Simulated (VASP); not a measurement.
## How biaxial strain in the (001) plane changes Ni

Wanted: the elastic response of Ni to biaxial strain in the (001) plane, with a fit that predicts a row left out.

Main program and level: VASP 6.6.1; PBEsol, spin-polarised from a ferromagnetic start (one magnetic atom a cell); plane waves and PAW (Ni), in the first sound run; inputs show where later runs differ.

**1. The structure**

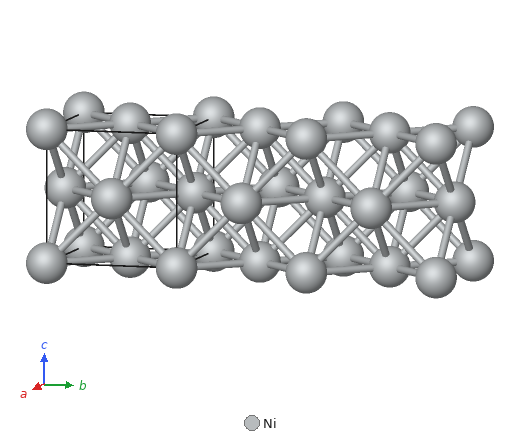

The starting structure, seen slightly off an axis (nickel light grey). 1×3×1 cells are drawn. This picture shows the conventional cell, with its axes. Some periodic images of atoms are drawn too.

**2. Relax the crystal, PBEsol**

The series starts from the cell that this level prefers, so that zero strain is near zero stress.

This step took 2 runs in a row; the last is shown.

Level: PBEsol, spin-polarised from a ferromagnetic start (one magnetic atom a cell); plane waves and PAW (Ni).

Input file INCAR:

```
SYSTEM = Ni
PREC = Accurate
ENCUT = 450
EDIFF = 1E-07
NELM = 120
ISMEAR = 1
SIGMA = 0.15
LREAL = .FALSE.
ALGO = Normal
GGA = PS
NBANDS = 12
ISPIN = 2
MAGMOM = 1.6
LASPH = .TRUE.
LMAXMIX = 4
LORBIT = 11
LWAVE = .FALSE.
LCHARG = .FALSE.
KPAR = 8
IBRION = 2
NSW = 40
ISIF = 3
EDIFFG = -0.005
POTIM = 0.4
```

Input file POSCAR:

```
Ni
1.0
    0.0000000000      1.7310045157      1.7310045157
    1.7310045157      0.0000000000      1.7310045157
    1.7310045157      1.7310045157      0.0000000000
Ni
1
Direct
    0.0000000000      0.0000000000      0.0000000000
```

Input file KPOINTS:

```
Automatic mesh
0
Gamma
29 29 29
0 0 0
```

PAW data sets: Ni (PBE family, release 64).

Started as:

```bash
$ mpirun -np 8 vasp_std
```

Output:

```text
[banner, memory and clock lines left out]
running    8 mpi-ranks, on    1 nodes
[...]
|                                                                             |
|           W    W    AA    RRRRR   N    N  II  N    N   GGGG   !!!           |
|           W    W   A  A   R    R  NN   N  II  NN   N  G    G  !!!           |
|           W    W  A    A  R    R  N N  N  II  N N  N  G       !!!           |
|           W WW W  AAAAAA  RRRRR   N  N N  II  N  N N  G  GGG   !            |
|           WW  WW  A    A  R   R   N   NN  II  N   NN  G    G                |
|           W    W  A    A  R    R  N    N  II  N    N   GGGG   !!!           |
|                                                                             |
|     For optimal performance we recommend to set                             |
|       NCORE = 2 up to number-of-cores-per-socket                            |
|     NCORE specifies how many cores store one orbital (NPAR=cpu/NCORE).      |
|     This setting can greatly improve the performance of VASP for DFT.       |
[...]
DAV:   3    -0.613501192014E+01    0.33033E-04   -0.21699E-04 41460   0.192E-01    0.142E-02
DAV:   4    -0.613500982311E+01    0.20970E-05   -0.14993E-06 37720   0.900E-03    0.822E-03
DAV:   5    -0.613500948760E+01    0.33551E-06   -0.54898E-07 39548   0.463E-03    0.158E-03
DAV:   6    -0.613500942507E+01    0.62532E-07   -0.29457E-08 18024   0.138E-03
   2 F= -.61350094E+01 E0= -.61347827E+01  d E =-.148811E-05  mag=     0.6220
 trial-energy change:   -0.000001  1 .order   -0.000001   -0.000005    0.000004
 step:   0.6827(harm=  0.5675)  dis= 0.00000  next Energy=    -6.135010 (dE=-0.211E-05)
[...]
N       E                     dE             d eps       ncg     rms          rms(c)
DAV:   1    -0.613502147040E+01   -0.11983E-04   -0.14992E-04 41660   0.174E-01    0.286E-02
DAV:   2    -0.613501342934E+01    0.80411E-05   -0.14963E-04 41884   0.151E-01    0.153E-02
DAV:   3    -0.613501014062E+01    0.32887E-05   -0.21917E-05 41388   0.610E-02    0.453E-03
DAV:   4    -0.613500990081E+01    0.23981E-06   -0.14898E-07 29780   0.287E-03    0.262E-03
DAV:   5    -0.613500986604E+01    0.34767E-07   -0.57529E-08 17460   0.149E-03
   3 F= -.61350099E+01 E0= -.61347837E+01  d E =-.192908E-05  mag=     0.6221
[...]
reached required accuracy - stopping structural energy minimisation
```

Elapsed: 47 s, on 8 MPI ranks of AMD EPYC 7R43, shared host; peak memory 1.4 GiB; 6.1 min of CPU time.

The logs omit lines about the potential files and the build; timing stands in the text.

Parts of OUTCAR (step 2):

```text
  Total        0.0016844      0.0016844      0.0016844      0.0000000      0.0000000     -0.0000000
  in kB        0.2602881      0.2602881      0.2602881      0.0000000      0.0000000     -0.0000000
  external PRESSURE =       0.2602881 kB  Pullay stress =       0.0000000 kB

 POSITION                                       TOTAL-FORCE (eV/Angst)
 -----------------------------------------------------------------------------------
      0.00000      0.00000      0.00000        -0.000000      0.000000     -0.000000
 -----------------------------------------------------------------------------------
    total drift:                                0.000000     -0.000000      0.000000

  FREE ENERGIE OF THE ION-ELECTRON SYSTEM (eV)
  ---------------------------------------------------
  free  energy   TOTEN  =        -6.1350098660 eV

  energy  without entropy=       -6.1343314859  energy(sigma->0) =       -6.13478374

 reached required accuracy - stopping structural energy minimisation

 magnetization (x)
# of ion       s       p       d       tot
------------------------------------------
    1       -0.006  -0.024   0.658   0.627

[... 3 further parts left out ...]
[key lines of the parts left out:]
E-fermi :   9.8898
```

Read from the output:

* energy(sigma→0) of the program: -6.1348 eV
* stress, compression positive: xx, yy, zz 0.03, 0.03, 0.03 GPa
* volume: 10.368 Å³
* ionic steps: 3

**3. Strain along the normal, PBEsol**

One member in full: the plane is strained by 2 %, and the strain along the normal is moved by secant steps until the normal stress is under 0.012 GPa or five steps are spent; the atoms relax at each step.

Level: PBEsol, spin-polarised from a ferromagnetic start (one magnetic atom a cell); plane waves and PAW (Ni).

Changes to INCAR since step 2:

```diff
@@ -18,7 +18,7 @@
 LCHARG = .FALSE.
-KPAR = 8
-IBRION = 2
-NSW = 40
-ISIF = 3
-EDIFFG = -0.005
-POTIM = 0.4
+KPAR = 2
+IBRION = 1
+NSW = 25
+ISIF = 2
+EDIFFG = -0.004
+POTIM = 0.3
```

Input file POSCAR:

```
Ni
1.0
    0.0000000000      1.7653066490      1.6891561660
    1.7653066490      0.0000000000      1.6891561660
    1.7653066490      1.7653066490      0.0000000000
Ni
1
Direct
    0.0000000000      0.0000000000      0.0000000000
```

KPOINTS is that of step 2.

Started as:

```bash
$ mpirun -np 2 vasp_std
```

Output:

```text
[banner, memory and clock lines left out]
running    2 mpi-ranks, on    1 nodes
[...]
[... a notice as in an earlier step ...]

 LDA part: xc-table for (Slater+PW92), standard interpolation
 POSCAR, INCAR and KPOINTS ok, starting setup
[...]
entering main loop
       N       E                     dE             d eps       ncg     rms          rms(c)
DAV:   1     0.275601542534E+02    0.27560E+02   -0.41224E+03 90612   0.969E+02
DAV:   2    -0.628651077288E+01   -0.33847E+02   -0.31662E+02 92284   0.162E+02
DAV:   3    -0.725407333753E+01   -0.96756E+00   -0.96219E+00 98700   0.306E+01
DAV:   4    -0.726139302509E+01   -0.73197E-02   -0.73182E-02 99484   0.236E+00
[...]
DAV:  12    -0.612862639674E+01   -0.13831E-05   -0.67484E-06130776   0.162E-02    0.857E-03
DAV:  13    -0.612862597364E+01    0.42310E-06   -0.93596E-08 69980   0.402E-03    0.180E-03
DAV:  14    -0.612862606268E+01   -0.89044E-07   -0.26516E-08 47688   0.199E-03
   1 F= -.61286261E+01 E0= -.61284087E+01  d E =-.612863E+01  mag=     0.6238
 BRION: g(F)=  0.985E-63 g(S)=  0.000E+00
 reached required accuracy - stopping structural energy minimisation
```

Elapsed: 3.8 min, on 2 MPI ranks; peak memory 0.66 GiB; 7.6 min of CPU time.

OUTCAR, selected parts (step 3):

```text
  Total       -0.3198728     -0.3198728      0.0005702      0.0000000     -0.0000000     -0.0000000
  in kB      -48.6796814    -48.6796814      0.0867829      0.0000000     -0.0000000     -0.0000000
  external PRESSURE =     -32.4241933 kB  Pullay stress =       0.0000000 kB

 POSITION                                       TOTAL-FORCE (eV/Angst)
 -----------------------------------------------------------------------------------
      0.00000      0.00000      0.00000        -0.000000     -0.000000      0.000000
 -----------------------------------------------------------------------------------
    total drift:                               -0.000000     -0.000000      0.000000

  FREE ENERGIE OF THE ION-ELECTRON SYSTEM (eV)
  ---------------------------------------------------
  free  energy   TOTEN  =        -6.1286260627 eV

  energy  without entropy=       -6.1279739185  energy(sigma->0) =       -6.12840868

 magnetization (x)
# of ion       s       p       d       tot
------------------------------------------
    1       -0.006  -0.024   0.660   0.630

[... 1 part as in an earlier step ...]

[... 3 further parts left out ...]
[key lines of the parts left out:]
E-fermi :   9.6598
```

Read from the output:

| Property | Result |
| --- | --- |
| energy(sigma→0) of the program | -6.1284 eV |
| stress, compression positive | xx, yy, zz -4.87, -4.87, 0.01 GPa |
| ionic steps | 1 |

**4. The whole series**

The other members went through these steps as far as the tables show, with the same cutoff and, step by step, the same mesh; 20 runs are not shown. The session took 2.7 core hours (wall time by ranks) on a shared machine.

```tsv
in-plane strain (%)	strain along the normal (%)	in-plane stress, tension positive (GPa)	energy above the unstrained row (meV/atom)
-2.000	2.289	-6.553	8.282
-1.500	1.730	-4.728	4.574
-1.000	1.167	-3.027	2.029
-0.500	0.589	-1.461	0.528
0	0.007	-0.004	0.000
0.500	-0.586	?	?
1.000	-1.183	2.611	1.588
1.500	-1.785	3.792	3.605
2.000	-2.400	4.868	6.366
```

**5. A fit to the known rows**

A least-squares parabola through the 8 rows shown, with e the strain in %: stress = − 0.2114 e² + 2.845 e + 0.004851 (GPa), r.m.s. residual 0.018 GPa.

At e = 0.5 this predicts 1.375 GPa.

**6. The withheld row**

The calculation gives 1.347 GPa, so the prediction is 0.028 GPa too high, within twice the residual of the fit.

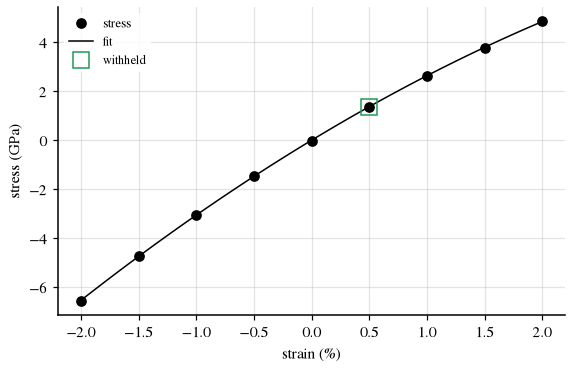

The rows, the fit and the withheld row.

Slopes at zero strain, from cubics through all rows: strain ratio -1.174, stress over strain 281 GPa.

**7. Results**

```
error of the predicted stress      : 0.028 GPa
ratio of normal to in-plane strain : -1.174
biaxial modulus                    : 281 GPa
```

As a check, the curvature of the energy gives 278 GPa for the same modulus (energy per volume = M × strain²), 1 % from the slope of the stress. The energy also has a linear term worth 0.10 GPa that the stress column lacks, a mark of the finite basis or of the smearing. These are static values: temperature and zero-point motion are left out. In a metal the slopes also depend on mesh and smearing, which were held through the series.

[Lines on the potential files, build, host, timing and source positions are cut from VASP's logs without a mark.]

[Logs are printed without paths, hosts, clocks, repeated set-up lines and the standing remarks that a program may print on its own settings, such as how far it seeks lower states.]

[Hosts, paths, dates, database ids (printed as entryN), source tags and the programs' standing remarks are cut or masked in the printed files.]

[In band tables of VASP the shares of atoms and orbitals are scaled to a sum of 1 inside the atoms' spheres.]
